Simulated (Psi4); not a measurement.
# C2H3N2 (SMILES [H]/N=C/C=[N]): UDSD-PBEP86/def2-SVPD (density fitting for correlation)

Aim: the vertical electron affinity of C2H3N2 at UDSD-PBEP86/def2-SVPD (density fitting for correlation), from 2 runs. 

Program for the calculation: Psi4 1.11.

3 further runs of the same task are left out: 2 that didn't finish, 1 set aside as unsound or not needed.

### Step 1. Starting point

C2H3N2: 7 atoms, total charge 0, spin state doublet. SMILES: `[H]/N=C/C=[N]`. Geometry: relaxed at GFN2-xTB.

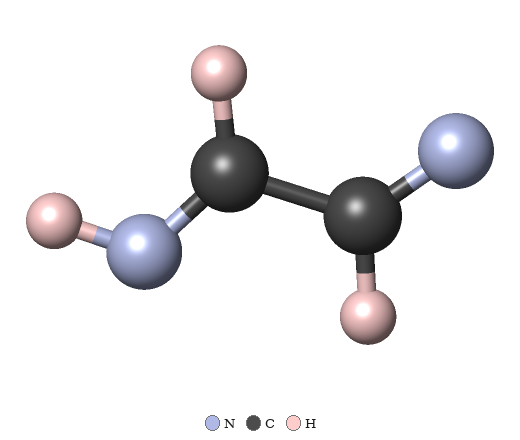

Viewed from a chosen angle; nitrogen light blue, carbon dark grey, hydrogen pink.

### Step 2. A single-point energy at UDSD-PBEP86/def2-SVPD (density fitting for correlation)

Input file c2h3n2.inp:

```
memory 1600 mb

molecule system {
  0 2
  N
  C 1 r2
  C 2 r3 1 a3
  N 3 r4 2 a4 1 d4
  H 2 r5 1 a5 3 d5
  H 3 r6 4 a6 2 d6
  H 4 r7 3 a7 6 d7

  r2 = 1.220788
  r3 = 1.491558
  a3 = 126.52681
  r4 = 1.24917
  a4 = 118.7872
  d4 = -179.58915
  r5 = 1.098234
  a5 = 122.59028
  d5 = -179.86353
  r6 = 1.093397
  a6 = 127.37015
  d6 = -179.87514
  r7 = 1.015401
  a7 = 117.50609
  d7 = 0.01738
  symmetry c1
  no_reorient
  no_com
}

set {
  reference            uks
  puream               true
  e_convergence        1e-09
  d_convergence        1e-08
  scf_type             pk
  dft_radial_points    99
  dft_spherical_points 590
  num_frozen_docc      4
  maxiter              200
}

result, w = energy('dsd-pbep86/def2-SVPD', return_wfn=True)
```

On the command line:

```bash
psi4 c2h3n2.inp c2h3n2.out -n 1
```

c2h3n2.out:

```text
[...]
  Running in c1 symmetry.
[...]
  Nuclear repulsion =   97.595640728919932
[...]
  Multiplicity = 2
[...]
  Nalpha       = 15
  Nbeta        = 14
[...]
    Number of basis functions: 104
[...]
   @UKS iter   1:  -186.49263321863188   -7.41535e-01   3.97455e-03 DIIS/ADIIS
[...]
   @UKS iter  20:  -186.61019201074205   -4.34852e-12   7.31122e-09 DIIS
[...]
   @S^2 Observed:                8.457881626E-01
[...]
    Orbital Energies [Eh]
    ---------------------
    Alpha Occupied:
       1A    -15.183702     2A    -15.154233     3A    -10.952471
       4A    -10.916837     5A     -1.165952     6A     -1.124818
       7A     -0.841994     8A     -0.716617     9A     -0.656227
      10A     -0.600538    11A     -0.532725    12A     -0.503235
      13A     -0.423200    14A     -0.421914    15A     -0.379757
    Alpha Virtual:
      16A      0.022317    17A      0.077690    18A      0.102818
      19A      0.127147    20A      0.133587    21A      0.185701
      22A      0.195874    23A      0.211390    24A      0.225794
      25A      0.256226    26A      0.257144    27A      0.271245
[...]
  @UKS Final Energy:  -186.61019201074205
   => Energetics <=
    Nuclear Repulsion Energy =             97.5956407289199319
    One-Electron Energy =                -444.6787245054300115
    Two-Electron Energy =                 167.7800687532277379
    DFT Exchange-Correlation Energy =      -7.3071769874597132
    Empirical Dispersion Energy =           0.0000000000000000
    VV10 Nonlocal Energy =                  0.0000000000000000
    Total Energy =                       -186.6101920107420540
[...]
 Multipole Moments:
 ------------------------------------------------------------------------------------
     Multipole            Electronic (a.u.)      Nuclear  (a.u.)        Total (a.u.)
 ------------------------------------------------------------------------------------
 L = 1.  Multiply by 2.5417464519 to convert [e a0] to [Debye]
 Dipole X            :          0.0030289            0.0000442            0.0030731
 Dipole Y            :          0.5911089           -1.2596160           -0.6685071
 Dipole Z            :         -1.4357548            2.0422493            0.6064945
 Magnitude           :                                                    0.9026333
[...]
```

It took 32 s on 1 thread of Intel Xeon 6975P-C (Granite Rapids), shared host; peak memory 0.66 GiB.

### Step 3. The singlet anion

Input file job.dat:

```
memory 1.6 GB

molecule {
  -1 1
  N     -1.306610    -1.677890    -0.216100
  C     -0.492090    -0.819570    -0.516380
  C      0.060460     0.233650     0.383710
  N      0.886050     1.048520    -0.079770
  H     -0.068340    -0.733530    -1.525910
  H     -0.327830     0.190540     1.404930
  H      1.248350     1.758280     0.549530
  symmetry c1
}

set {
  basis                def2-SVPD
  puream               true
  e_convergence        1e-09
  d_convergence        1e-08
  scf_type             pk
  dft_radial_points    99
  dft_spherical_points 590
  num_frozen_docc      4
}

E, wfn = energy('dsd-pbep86', return_wfn=True)
```

On the command line:

```bash
psi4 -n 1 job.dat job.out
```

job.out:

```text
[...]
  Running in c1 symmetry.
[...]
  Nuclear repulsion =   97.595628641276505
[...]
  Multiplicity = 1
[...]
  Nalpha       = 15
  Nbeta        = 15
[...]
    Number of basis functions: 104
[...]
   @RKS iter   1:  -186.38146202386568   -6.30364e-01   6.03727e-03 ADIIS/DIIS
[...]
   @RKS iter  13:  -186.60958909806851   -2.07478e-12   2.63427e-09 DIIS
[...]
    Orbital Energies [Eh]
    ---------------------
    Doubly Occupied:
       1A    -14.944392     2A    -14.829231     3A    -10.725114
       4A    -10.644467     5A     -0.930572     6A     -0.812070
       7A     -0.595747     8A     -0.475219     9A     -0.429731
      10A     -0.327691    11A     -0.269015    12A     -0.214397
      13A     -0.187965    14A     -0.141734    15A     -0.030533
[...]
  @RKS Final Energy:  -186.60958909806851
   => Energetics <=
    Nuclear Repulsion Energy =             97.5956286412765053
    One-Electron Energy =                -452.0047346906113148
    Two-Electron Energy =                 175.1910028718696140
    DFT Exchange-Correlation Energy =      -7.3914859206033219
    Empirical Dispersion Energy =           0.0000000000000000
    VV10 Nonlocal Energy =                  0.0000000000000000
    Total Energy =                       -186.6095890980685112
[...]
 Multipole Moments:
 ------------------------------------------------------------------------------------
     Multipole            Electronic (a.u.)      Nuclear  (a.u.)        Total (a.u.)
 ------------------------------------------------------------------------------------
 L = 1.  Multiply by 2.5417464519 to convert [e a0] to [Debye]
 Dipole X            :         -0.1877969            1.3208328            1.1330359
 Dipole Y            :         -0.1738881            1.8867359            1.7128478
 Dipole Z            :          0.1305883            0.6730850            0.8036732
 Magnitude           :                                                    2.2053364
[...]
```

Wall time 16 s (1 thread of Intel Xeon 6975P-C (Granite Rapids), shared host); peak memory 0.67 GiB.

### Step 4. Results

Level: UDSD-PBEP86/def2-SVPD (density fitting for correlation), 4 core orbitals frozen.

| quantity | value |
| --- | --- |
| doublet C2H3N2: total energy | -186.90809 Eh |
| doublet C2H3N2: HOMO energy (SCF part's orbitals) (highest over α and β) | -10.33 eV |
| doublet C2H3N2: LUMO energy (SCF part's orbitals) (lowest over α and β) | 0.58 eV |
| doublet C2H3N2: ⟨S²⟩ | 0.846 |
| singlet anion: total energy | -186.93737 Eh |
| singlet anion: HOMO energy (SCF part's orbitals) | -0.83 eV |
| singlet anion: LUMO energy (SCF part's orbitals) | 6.06 eV |
| singlet anion: HOMO–LUMO gap (to an unbound level, set by the basis) | 6.89 eV |
| vertical electron affinity (to the singlet anion) | 0.797 eV |

**Reading.** At fixed nuclei the extra electron is bound by 0.80 eV (18.4 kcal/mol).
